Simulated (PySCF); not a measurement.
Spin–spin coupling calculation, with input and output: COP (charge −1)

- system: COP, charge −1, SMILES [O-]C#P
- method: KT2/pcSseg-0 indirect spin-spin coupling, non-relativistic, gas phase (PySCF 2.14.0)

The geometry comes from this level: GFN2-xTB. It belongs to a series of runs on one base structure; here: KT2/pcSseg-0; conv 1e-06.

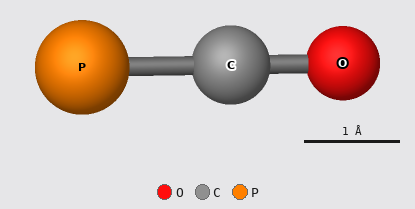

The structure as given in the input (ball-and-stick view, seen on its broad side).

**Summary**

```csv
quantity,value
outcome,converged
total energy,−458.644041 hartree
HOMO,1.28 eV
LUMO,6.36 eV
hardware,"1 CPU thread, shared host"
wall time,0.79 s
peak memory,0.35 GiB
```

**Notes**

Settings chosen away from the usual ones: KT2/pcSseg-0; conv 1e-06. The highest filled orbital lies above zero: either the extra electron isn't bound at this level, or the self-interaction error of the functional lifts the level.

**The input**
```
{"job": {"kind": "j", "xc": "KT2", "basis": "pcSseg-0", "scf": {"conv": 1e-06}}, "charge": -1, "multiplicity": 1}
O     -1.284955     0.359899    -0.006775
C     -0.122600     0.098236    -0.004434
P      1.419036    -0.248781    -0.001344
```

The first line tells a small driver script what to run in PySCF; the rest is the geometry in Å.

Run as:
```bash
OMP_NUM_THREADS=1 python <driver script> task.json out
```

**Log**
```
final grid: 34344 points
cycle   1  E = -458.5409846937  dE =  3.946e-01  |g| = 7.286e-01  |ddm| = 2.518e+00
cycle   2  E = -457.4864410466  dE =  1.055e+00  |g| = 2.227e+00  |ddm| = 2.362e+00
cycle   3  E = -458.5669825262  dE = -1.081e+00  |g| = 4.737e-01  |ddm| = 2.252e+00
cycle   4  E = -458.6174794794  dE = -5.050e-02  |g| = 2.809e-01  |ddm| = 9.863e-01
cycle   5  E = -458.6428133431  dE = -2.533e-02  |g| = 6.318e-02  |ddm| = 4.538e-01
cycle   6  E = -458.6440332026  dE = -1.220e-03  |g| = 5.241e-03  |ddm| = 8.712e-02
cycle   7  E = -458.6440401002  dE = -6.898e-06  |g| = 1.377e-03  |ddm| = 7.772e-03
cycle   8  E = -458.6440407798  dE = -6.796e-07  |g| = 7.608e-05  |ddm| = 2.010e-03
converged SCF energy = -458.6440407798

Indirect spin-spin couplings (Hz)
  i      j    bonds     total        FC       PSO       DSO        SD
  0 O    1 C    1     44.235    29.571    13.259    -0.101     1.506
  0 O    2 P    2      8.396    43.540   -10.027     0.133   -25.250
  1 C    2 P    1   -123.956  -141.209     0.826     0.210    16.217
```

Hardware: one thread of Arm Neoverse V2. The machine was shared with other jobs.
